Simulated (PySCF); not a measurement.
```yaml
atoms:
  - { symbol: C, position_ang: [1.4336, 0.0518, -0.2313] }
  - { symbol: C, position_ang: [0.0556, -0.0854, 0.4873] }
  - { symbol: C, position_ang: [-1.0968, -0.3341, -0.4806] }
  - { symbol: P, position_ang: [-1.1460, 1.3076, 0.2643] }
  - { symbol: H, position_ang: [1.7446, -0.8765, -0.6607] }
  - { symbol: H, position_ang: [2.2677, 0.2060, 0.4953] }
  - { symbol: H, position_ang: [1.3897, 0.8470, -1.0140] }
  - { symbol: H, position_ang: [0.0592, -0.6532, 1.3897] }
  - { symbol: H, position_ang: [-0.8178, -0.5197, -1.5617] }
  - { symbol: H, position_ang: [-1.7174, -1.1044, -0.0973] }
  - { symbol: H, position_ang: [-1.9534, 0.7572, 1.3300] }
```

Geometry: GFN2-xTB, normal-mode sample at 300 K.

Level of theory: PBE0/def2-SVPD, SCF density, gas phase (PySCF 2.14.0).

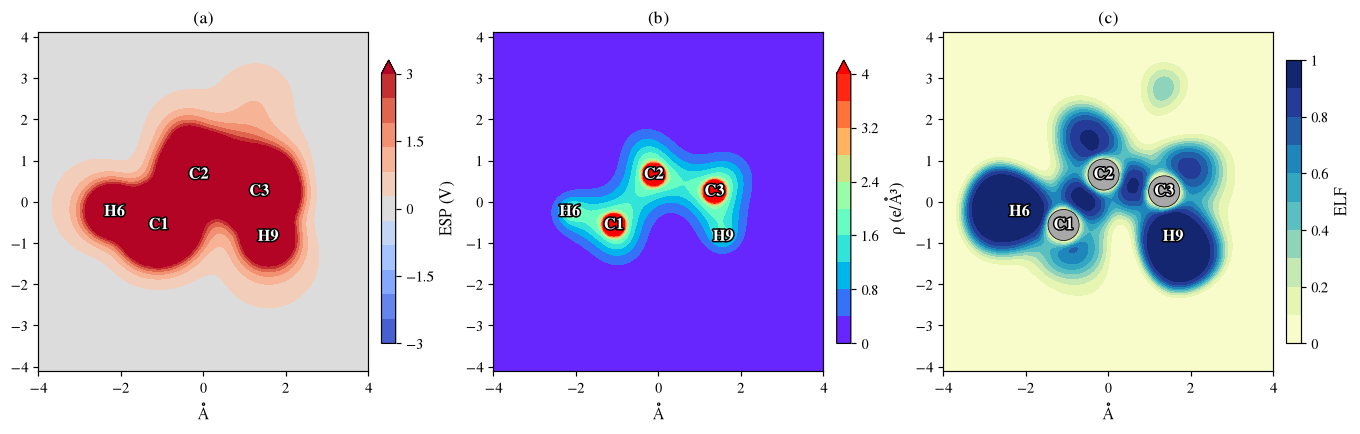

C3H7P. (a) electrostatic potential; (b) electron density; (c) electron localisation function on the plane of atoms C2, C1 and H6. Grey discs cover the atomic cores in the ELF map.

### Describe what can be read from this map.

- The plane passes through C and H nuclei.
- C–C (1.53 Å): the density is about 1.6 e/Å³ at the midpoint; the ELF peaks at about 0.90 between the atoms: localised, covalent bonding.
- The potential has no marked negative region in this plane.

Run time: the TDDFT PBE0/def2-SVPD run behind this (11 atoms in its input) took 11 s on one thread of Arm Neoverse V1, with a peak memory of 0.57 GiB. The host was shared with other jobs, which can slow a run.
